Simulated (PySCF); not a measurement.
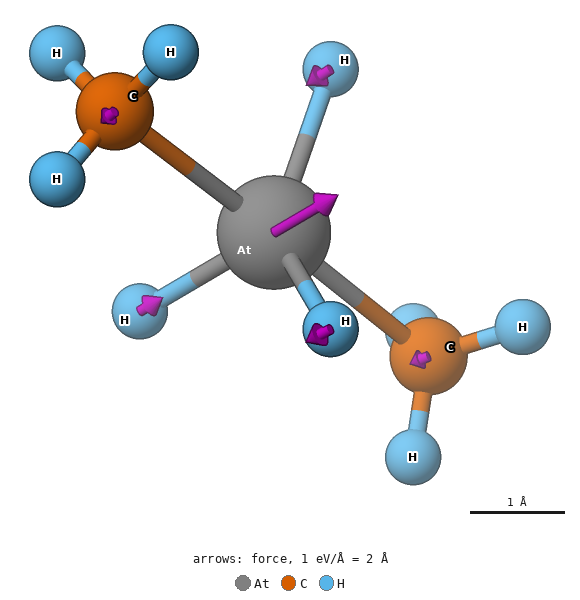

Starting geometry of C$_{2}$H$_{9}$At with the computed forces as purple arrows. Style: ball-and-stick. Shown from a free direction.

The start is a saddle point found before, displaced along its imaginary mode.

Computed with PySCF 2.14.0, RKS TPSS, At def2-SVP with ECP60, C def2-SVP, H def2-SVP; non-relativistic Hamiltonian with scalar-relativistic core potentials; density fitting.

Input file:
```
mol = gto.M(atom='''
At     0.00238    -0.00417    -0.00000
C     -0.01301     0.02275     2.54800
H     -1.06036     0.01693     2.89078
H      0.51256    -0.89624     2.85789
H      0.52310     0.92251     2.89078
C     -0.01301     0.02275    -2.54800
H     -1.06036     0.01693    -2.89078
H      0.52310     0.92251    -2.89078
H      0.51256    -0.89624    -2.85789
H      2.03278     0.23585    -0.00000
H     -0.93594     1.63655     0.00000
H     -1.23407    -1.63245     0.00000''',
    basis={'At': 'def2-SVP', 'C': 'def2-SVP', 'H': 'def2-SVP'},
    ecp={'At': 'def2-SVP'},
    charge=0, spin=0)
mf = dft.RKS(mol, xc='TPSS')
mf.grids.atom_grid = (50, 194)  # f atoms: at least (60, 302), unpruned
mf = mf.density_fit()  # At def2-universal-JKFIT, C def2-universal-JKFIT, H def2-universal-JKFIT
mf.conv_tol = 1e-08; mf.max_cycle = 55
mf.kernel(dm0)
# quasi-Newton relaxation in Cartesian coordinates to a largest gradient under 0.00045 Eh/bohr, steps kept in the point group
```

Command:
```bash
OMP_NUM_THREADS=2 python run.py
```

Question: Is this structure relaxed? If not, where do the atoms go?

Answer: It isn't relaxed: the largest force vector, on At1, is 0.46 eV/Å. The final displacements follow the starting forces only in part (cosine between the two patterns 0.68). The energy falls by 24.1 kcal/mol in 11 geometry steps. The largest force component goes from 0.4 to 0.0028 eV/Å. The largest moves after the best rigid fit, 0.64 Å, are those of H10 and H12. By element the largest moves are H 0.64 Å, At 0.41 Å, C 0.14 Å. Among the contacts that change: At1–H11 1.890 → 1.764 Å, At1–C2 2.548 → 2.461 Å, At1–H10 2.045 → 1.966 Å. Bond angles that change, for instance: H10–At1–H12 134.0° → 165.9°, H10–At1–H11 113.0° → 82.9°, C2–At1–C6 178.6° → 163.3°. Cost: 51 s on 2 threads of Intel(R) Xeon(R) 6975P-C (Granite Rapids), on a shared host, peak memory 1.8 GiB.
